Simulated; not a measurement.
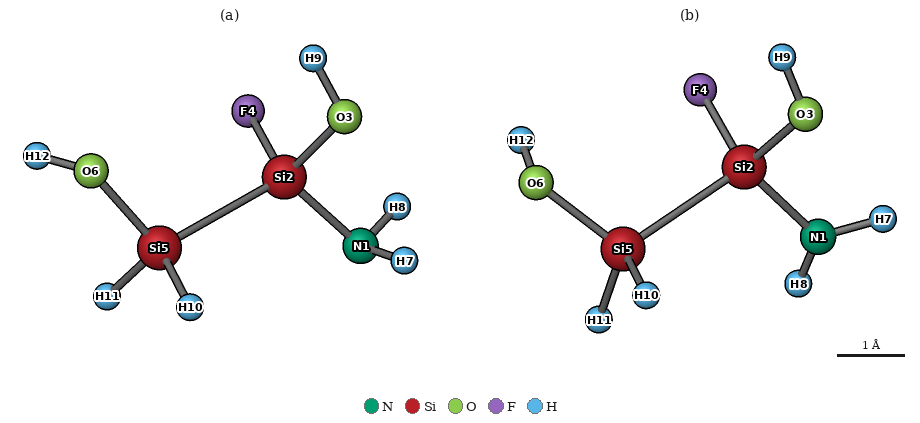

The structure of Si₂NH₆O₂F before (left) and after (right) a relaxation, at one scale.

A ball-and-stick model, seen at a tilt.

The run was meant to prepare an end point of a later path (inversion) calculation, from a guessed geometry; whether the relaxed structure still is that end point isn't judged here.

All numbers below come from RKS r2SCAN/6-31G* in the program.

Input file:
```yaml
crystal:
  periodic: [false, false, false]
  atoms:
    - { symbol: "N", position_ang: [-1.4514, -1.6339, 0.3333] }
    - { symbol: Si, position_ang: [-0.4613, -0.285, 0.581] }
    - { symbol: O, position_ang: [-1.5465, 0.9628, 0.8361] }
    - { symbol: F, position_ang: [0.3604, -0.5538, 1.9652] }
    - { symbol: Si, position_ang: [1.0942, 0.2019, -1.1502] }
    - { symbol: O, position_ang: [1.9761, 1.5929, -0.7784] }
    - { symbol: H, position_ang: [-2.2723, -1.2338, -0.1956] }
    - { symbol: H, position_ang: [-1.8359, -1.8325, 1.2238] }
    - { symbol: H, position_ang: [-1.1163, 1.7567, 1.3177] }
    - { symbol: H, position_ang: [0.3849, 0.4412, -2.3944] }
    - { symbol: H, position_ang: [2.0551, -0.8993, -1.2877] }
    - { symbol: H, position_ang: [2.89, 1.4278, -0.4167] }
basis:
  gaussian: { orbitals: "6-31G*" }
hamiltonian:
  xc: r2scan
relax:
  f_tol: 0.015
  max_steps: 40
```

Command:
```bash
dft run input.yaml --threads 2 --pin off --max-ram 3072MiB --backend cpu --events-out ev --progress --plain --runs-dir out
```

What changed between the two?

Answer. The relaxation stopped without meeting its thresholds, so the last structure isn't shown to be converged. It used up its limit of 40 steps. The energy falls by 11.4 kcal/mol in 33 accepted moves (39 points after the start). The largest force component goes from 2 to 0.12 eV/Å. The line search rejected the trial steps at points 5, 9, 12, 19, 20, 36 of the run, counted from 0. H8 moves most after the best rigid fit: 1.45 Å. By element the largest moves are H 1.45 Å, F 0.56 Å, O 0.44 Å, Si 0.26 Å, N 0.20 Å. Some distances before and after: O3–H9 1.023 → 0.966 Å, Si2–Si5 2.378 → 2.331 Å, N1–H7 1.055 → 1.013 Å, Si5–H10 1.452 → 1.486 Å. Among the angles between lasting bonds that change: Si2–N1–H7 103.1° → 120.9°, Si2–N1–H8 104.8° → 122.2°, H7–N1–H8 103.0° → 112.6°. Among other motions, groups turn about Si5–O6 by about 55°, Si2–Si5 by about 20°. Cost: 89 s on 2 threads of Intel(R) Xeon(R) 6975P-C (Granite Rapids), on a shared host, peak memory 0.22 GiB.
